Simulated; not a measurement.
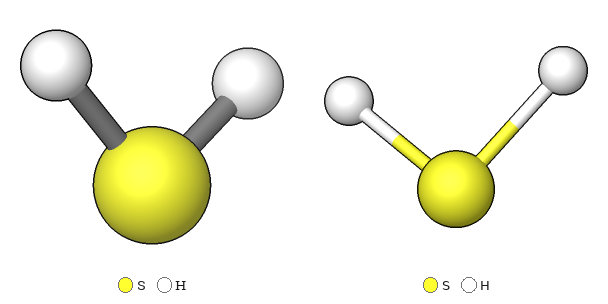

The same structure drawn twice, from different directions.

Computed geometry: PBE0-D4/def2-TZVP optimisation.

What is the molecular formula?

Answer. H₂S, 3 atoms: 2 hydrogen and 1 sulfur.

How many bonds of each kind are drawn?

Answer. 2 S–H. Sticks follow a distance rule.

What is the point group of this geometry?

Answer. C2v.

The parts below concern this one geometry. Atoms keep their numbers from picture to picture.

### Vibrations

Harmonic vibrations computed with RKS PBE0-D4/def2-TZVP at a stationary point of the same level.

List the wavenumbers.

Answer. 3 modes: 1209, 2725, 2741 cm⁻¹.

### Thermal motion

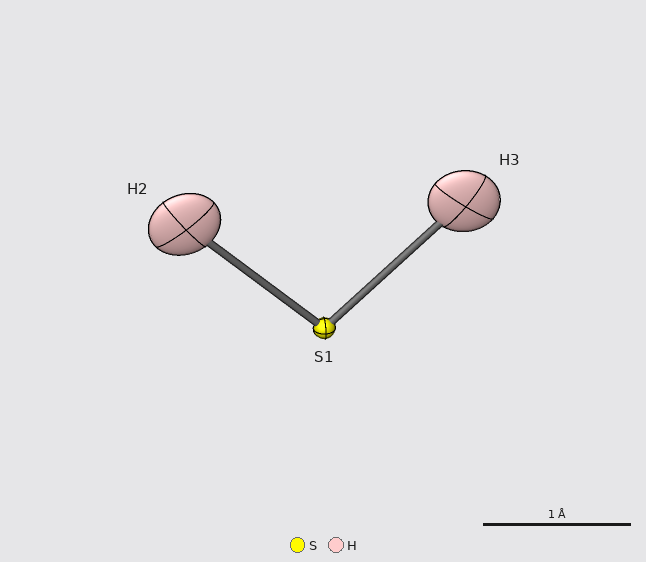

Displacement ellipsoids at the 50 % level, enlarged 2 times, from the internal vibrations of the free molecule (harmonic, no overall translation or rotation; no half-axis is drawn under 0.075 Å). Vibrations computed with RKS PBE0-D4/def2-TZVP. Temperature: 298 K.

Which atom moves most?

Answer. H2, H3, with U_eq = 0.0042 Å².

List U_eq and the three principal root-mean-square amplitudes for each kind of atom.

```json
{"atom": "S1", "U_eq (Å²)": "< 0.00001", "rms amplitudes (Å)": "0.000, 0.002, 0.004"}
{"atom": "H2, H3", "U_eq (Å²)": "0.0042", "rms amplitudes (Å)": "0.000, 0.077, 0.082"}
```

### Electronic properties

Method: RKS PBE0-D4/def2-TZVPP.

Predict the main results.

- HOMO energy (Kohn–Sham orbital): −7.49 eV
- LUMO energy (Kohn–Sham orbital): 0.60 eV
- HOMO–LUMO gap: 8.09 eV

Wall time of the runs with 3 atoms in the input: PBE0-D4/def2-TZVPP, 0.3 s; PBE0-D4/def2-TZVP relaxation, 0.85 s; PBE0-D4/def2-TZVP vibrational analysis, 1.9 s. They ran on 2 threads of Arm Neoverse V2. Launch command: `dft run in.yaml --threads 2 --pin off --events-out ev --progress --plain --max-ram 4352MiB`. The times give a sense of scale, and aren't a controlled comparison. The hosts were shared, and the program was a development build.
